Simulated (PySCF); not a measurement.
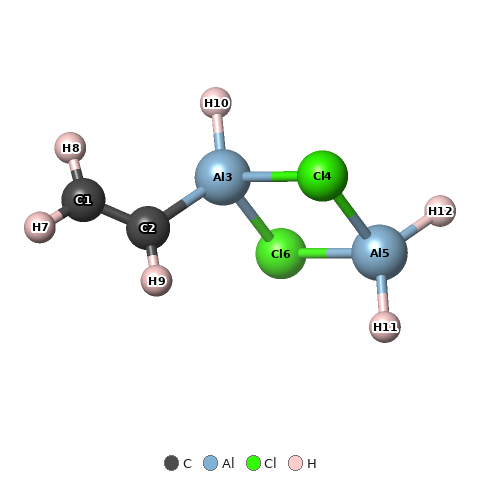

Geometry used (C₂H₆Al₂Cl₂, SMILES C=[CH][AlH-]1[Cl+][AlH2-][Cl+]1, singlet).

GIAO shifts, PBE0/pcSseg-1 (IEF-PCM dichloromethane), PySCF, at a PBE0-D3(BJ)/def2-SVP geometry (no frequency check), against AlH₄⁻ for ²⁷Al computed at the same level (²⁷Al: the usual scale starts at aqueous Al³⁺ instead). fully decoupled, line heights follow the number of nuclei, widths are arbitrary (no quadrupolar broadening); values of one conformer, averaged over methyl-type rotors and exact or near symmetry; other conformers aren't averaged in.

Question: Predict the ²⁷Al spectrum.

Answer: 2 signals.


```tsv
δ (ppm)	nuclei	atoms
61.1	1	Al5
57.5	1	Al3
```

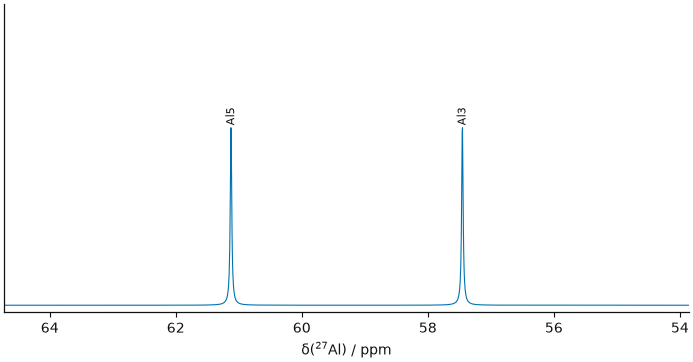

Cost: the PBE0/pcSseg-1 NMR shielding run behind this (12 atoms in its input) took 34 s of wall time on one thread (processor not recorded).
